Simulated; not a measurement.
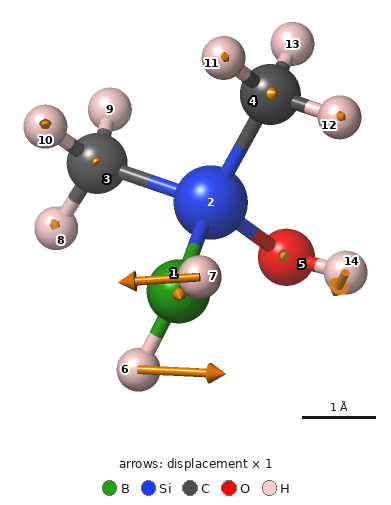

This is a relaxation of C₂H₉BOSi. The starting structure is drawn; orange arrows show the displacements, at their true length. The two geometries are superimposed by the best rigid fit.

A ball-and-stick model, seen at a tilt.

The run prepares the start of a later molecular dynamics calculation, from a guessed geometry.

Level of theory: RKS BLYP-D4/6-31G.

Input file:
```yaml
crystal:
  periodic: [false, false, false]
  atoms:
    - { symbol: B, position_ang: [-0.9691, 1.6002, 0.0647] }
    - { symbol: Si, position_ang: [0.079, 0.0841, -0.306] }
    - { symbol: C, position_ang: [1.5866, 0.1611, 0.7384] }
    - { symbol: C, position_ang: [-0.8022, -1.452, 0.1001] }
    - { symbol: O, position_ang: [0.5349, 0.0595, -1.9795] }
    - { symbol: H, position_ang: [-0.5858, 2.7433, -0.139] }
    - { symbol: H, position_ang: [-2.0894, 1.512, 0.468] }
    - { symbol: H, position_ang: [2.2294, 1.0967, 0.5055] }
    - { symbol: H, position_ang: [2.2533, -0.7136, 0.5912] }
    - { symbol: H, position_ang: [1.3336, 0.1729, 1.847] }
    - { symbol: H, position_ang: [-1.1692, -1.4504, 1.1975] }
    - { symbol: H, position_ang: [-1.7734, -1.4988, -0.5032] }
    - { symbol: H, position_ang: [-0.2947, -2.3252, -0.118] }
    - { symbol: H, position_ang: [-0.346, -0.0191, -2.4379] }
basis:
  gaussian: { orbitals: "6-31G" }
hamiltonian:
  xc: blyp
  dispersion: d4
relax:
  f_tol: 0.02
  max_steps: 40
scf:
  lower_state_search: "off"
```

Run as
```bash
dft run input.yaml --threads 1 --pin off --max-ram 2048MiB --backend cpu --events-out ev --progress --plain --runs-dir out
```

Which element moves most?

Answer. Hydrogen: up to 1.31 Å, against 0.19 Å for boron.

What happened in the run?

Answer. The largest move after the best rigid fit is that of H6, 1.31 Å. By element the largest moves are H 1.31 Å, B 0.19 Å, O 0.18 Å, C 0.15 Å, Si 0.04 Å. Among the contacts that change: B1–Si2 1.880 → 2.029 Å, Si2–C4 1.817 → 1.938 Å, Si2–C3 1.836 → 1.919 Å, C4–H13 1.033 → 1.103 Å. Among the angles between lasting bonds that change: Si2–O5–H14 102.3° → 118.8°, C3–Si2–O5 109.5° → 102.8°, Si2–C4–H13 115.4° → 108.9°. Among other motions, groups turn about B1–Si2 by about 75°. The energy falls by 85.5 kJ/mol in 18 accepted moves (22 points after the start). Largest force component: 4 eV/Å at the start, 0.017 eV/Å at the end. The line search rejected the trial steps at points 3, 13, 16, 20 of the run, counted from 0. The forces were under the threshold at step 15 (counted from 0), but the run went on from there. The run took 2.3 min on 1 thread of Intel(R) Xeon(R) Processor @ 2.70GHz, on a shared host, peak memory 0.17 GiB.
